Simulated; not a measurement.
# How the atoms sit in PbF₂

PbF₂ (space group P4₃2₁2, No. 96), with a = 5.182 Å and c = 8.028 Å. The picture shows the structure after relaxing cell and atoms with PBEsol.

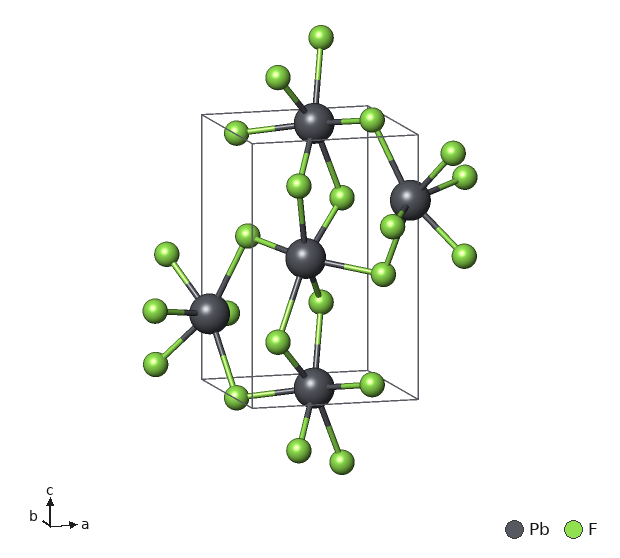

The frame is the conventional cell. Atoms beyond the cell are drawn where they complete the neighbours of those inside.

Around each Pb lie six F, four at 2.33–2.41 Å and two at 2.66 Å. Each F is bound to three Pb. The bonds link all atoms into one three-dimensional net.

With 4 formula units in a cell of 215.6 Å³ the density is 7.55 g/cm³. The structure was constructed for the calculation and doesn't come from an experiment.

The run (cell relaxation, PBEsol, PbF2, 12 atoms, k-mesh 4×4×4, cutoff 420 eV) took 45 s on 8 threads of Arm Neoverse V2, shared host.
